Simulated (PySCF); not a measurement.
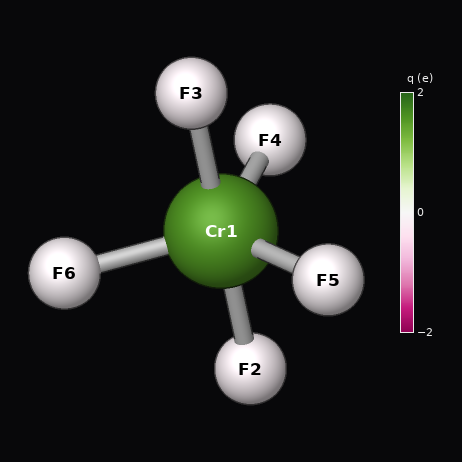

Atoms are coloured by their Mulliken charges. State: charge +1, singlet. The geometry was computed by an optimisation with PBE0/def2-SVP. Properties computed with RKS-based PBE0, Cr def2-SVP, F def2-SVP; non-relativistic; density fitting (PySCF 2.14.0).

Give the Mulliken charges atom by atom.

```json
{"atom": "Cr1", "value (e)": "1.55"}
{"atom": "F2", "value (e)": "−0.13"}
{"atom": "F3", "value (e)": "−0.13"}
{"atom": "F4", "value (e)": "−0.10"}
{"atom": "F5", "value (e)": "−0.10"}
{"atom": "F6", "value (e)": "−0.10"}
```

Mulliken values depend strongly on the basis set and can even reverse the polarity of a bond. The search tried a few shapes and spins; others may lie lower.

Cost: the PySCF run behind this (6 atoms in its input) took 71 s of wall time on 2 threads of Arm Neoverse N1. The host was shared with other jobs.
